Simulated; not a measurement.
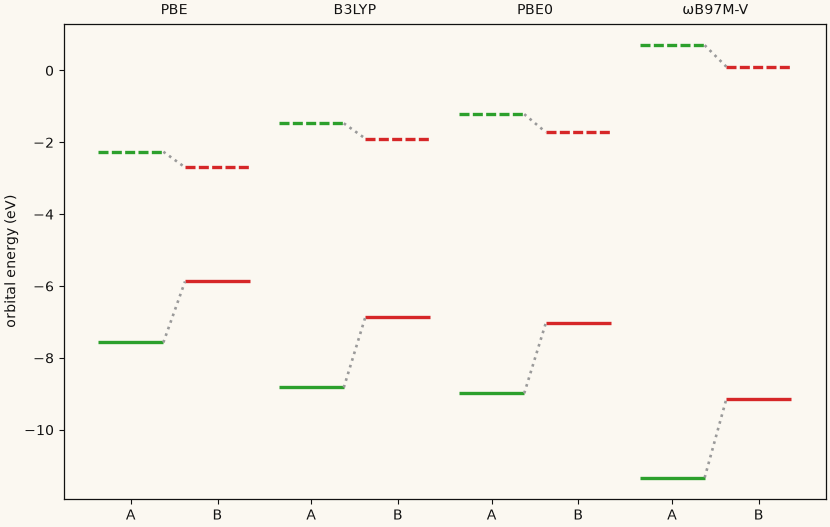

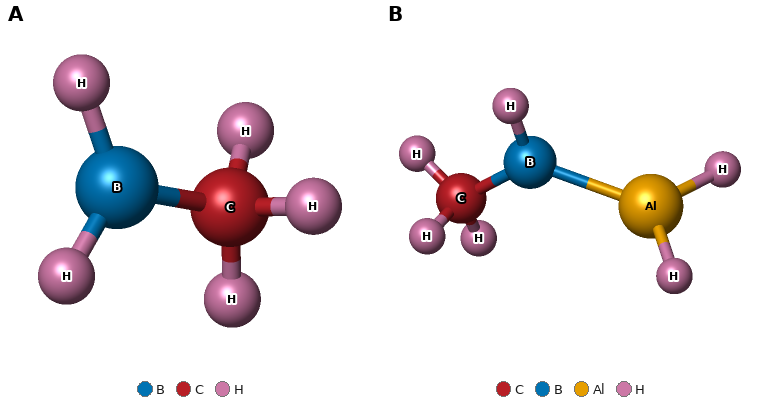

One change: A, CH₅B (SMILES BC), becomes B, CH₆AlB (SMILES C[BH][AlH2]). H on B is replaced by AlH₂. HOMO (solid) and LUMO (dashed) computed in def2-TZVPP at PBE0-D4/def2-TZVP geometries, both minima by their frequencies, gas phase. Empty levels above zero depend strongly on the basis.

Q: What does the change do to HOMO and LUMO?

A: PBE: the HOMO rises by 1.70 eV, the LUMO falls by 0.43 eV, and the separation goes from 5.31 to 3.18 eV. B3LYP: the HOMO rises by 1.97 eV, the LUMO falls by 0.43 eV, and the separation goes from 7.35 to 4.95 eV. PBE0: the HOMO rises by 1.96 eV, the LUMO falls by 0.50 eV, and the separation goes from 7.77 to 5.30 eV. ωB97M-V: the HOMO rises by 2.19 eV, the LUMO falls by 0.60 eV, and the separation goes from 12.04 to 9.25 eV.

Q: Do the functionals agree on the effect?

A: They agree on the direction for both levels; the HOMO shift lies between 1.70 and 2.19 eV and the LUMO shift between −0.60 and −0.43 eV, while the separations themselves differ by up to 6.7 eV between functionals.
